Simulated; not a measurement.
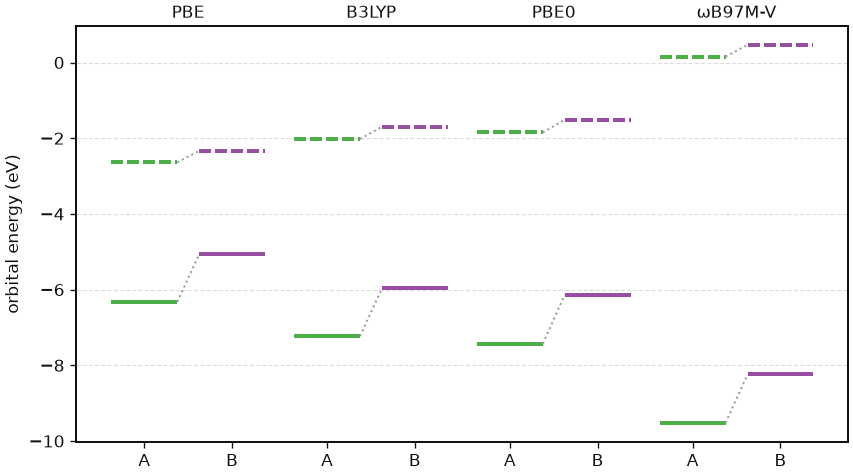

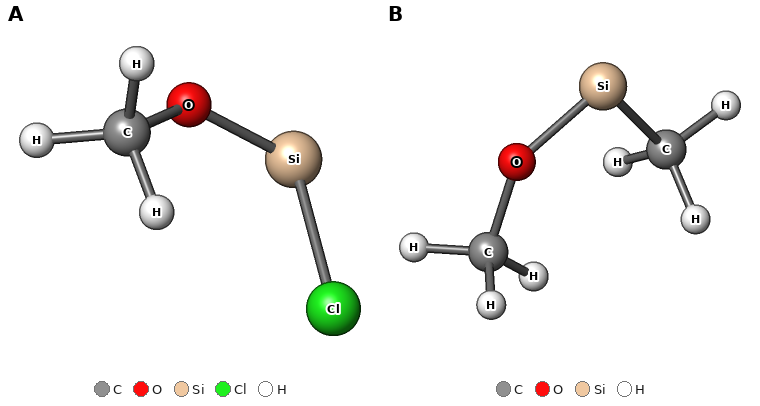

One change: A, CH₃ClOSi (SMILES CO[Si]Cl), becomes B, C₂H₆OSi (SMILES CO[Si]C). Cl on Si is replaced by CH₃. HOMO (solid) and LUMO (dashed) computed in def2-TZVPP at PBE0-D4/def2-TZVP geometries, both minima by their frequencies, gas phase. Empty levels above zero depend strongly on the basis.

### What does the change do to HOMO and LUMO?

PBE: the HOMO rises by 1.25 eV, the LUMO rises by 0.30 eV, and the separation goes from 3.68 to 2.73 eV. B3LYP: the HOMO rises by 1.27 eV, the LUMO rises by 0.32 eV, and the separation goes from 5.21 to 4.27 eV. PBE0: the HOMO rises by 1.29 eV, the LUMO rises by 0.34 eV, and the separation goes from 5.58 to 4.63 eV. ωB97M-V: the HOMO rises by 1.28 eV, the LUMO rises by 0.31 eV, and the separation goes from 9.68 to 8.71 eV.

### Do the functionals agree on the effect?

They agree on the direction for both levels; the HOMO shift lies between 1.25 and 1.29 eV and the LUMO shift between 0.30 and 0.34 eV, while the separations themselves differ by up to 6.0 eV between functionals.

Note: one conformer of each flexible molecule.
